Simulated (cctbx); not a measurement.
# Bonding in the diffraction of Ti₃AlC

Ti₃AlC, cubic, space group Pm3̄m (No. 221), a = 4.179 Å. Static structure factors of the conventional cell, from a PBE density from GPAW (a 550 eV cutoff and 6 × 6 × 6 k-points), are set against those of free spherical atoms at the same places. The cell and the atoms were relaxed with PBE first. The right panel gives the relative changes of the structure factors for X-rays and for electrons, without the weakest reflections.

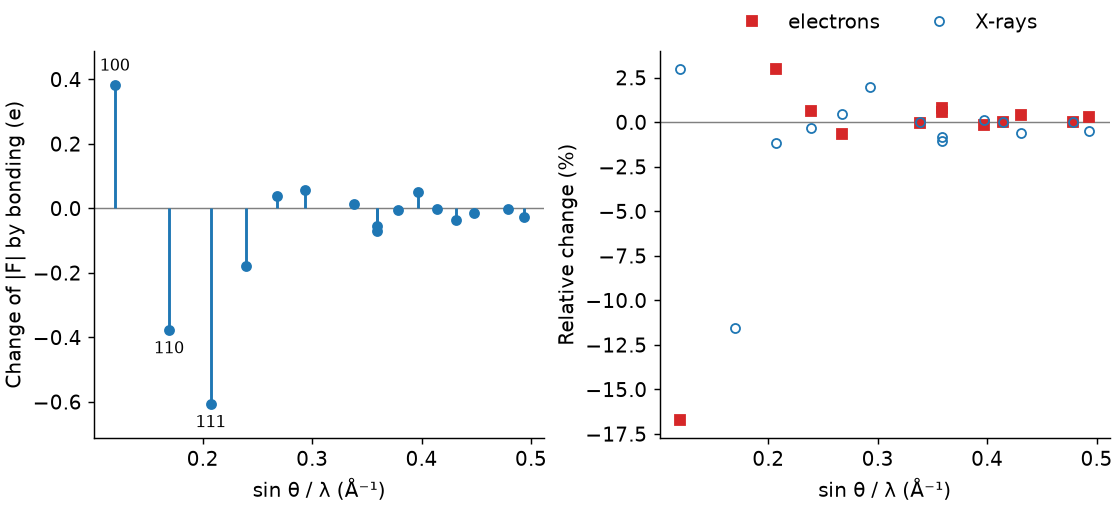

Among the reflections shown the largest change is on 111: |F| goes from 52.91 to 52.30 e, a change of −1.1 %. Past 0.34 Å⁻¹ no reflection shown changes by more than 0.07 e. The outer electrons, which bonding moves, are spread out in space, so they scatter to low angles; the compact cores rule the rest. Electrons feel the nuclei and the electrons together, and at low angles the two nearly cancel, so the same change of density weighs more: for electrons the structure factor of 100 changes by −16.7 %, for X-rays by 3.0 %.

```
reflection  d (Å)  free atoms (e)  crystal (e)  change (e)
       100  4.179           12.72        13.11       0.382
       110  2.955            3.26         2.88      −0.377
       111  2.413           52.91        52.30      −0.606
       200  2.090           56.17        55.99      −0.178
       210  1.869            8.59         8.63       0.040
       211  1.706            2.87         2.92       0.056
       220  1.478           46.35        46.37       0.014
       221  1.393            6.69         6.62      −0.070
```

The run says nothing on whether this crystal structure is the stable one.

Values given without a source come from calculations.

Measured cost of this study's runs, whether or not they are used above (Ti3AlC), on shared hosts:

| program | run | level | atoms | k-mesh | cutoff | hardware | wall time |
| --- | --- | --- | --- | --- | --- | --- | --- |
| GPAW | SCF and density | PBE | 5 | 6×6×6 | 550 eV | 4 MPI ranks of Arm Neoverse V2 | 11 s |
| cctbx | structure factors | – | – | – | – | 1 thread of Arm Neoverse V2 | 0.24 s |

Each time is that of one step. Some steps read the files of earlier runs, which need not all be listed here.
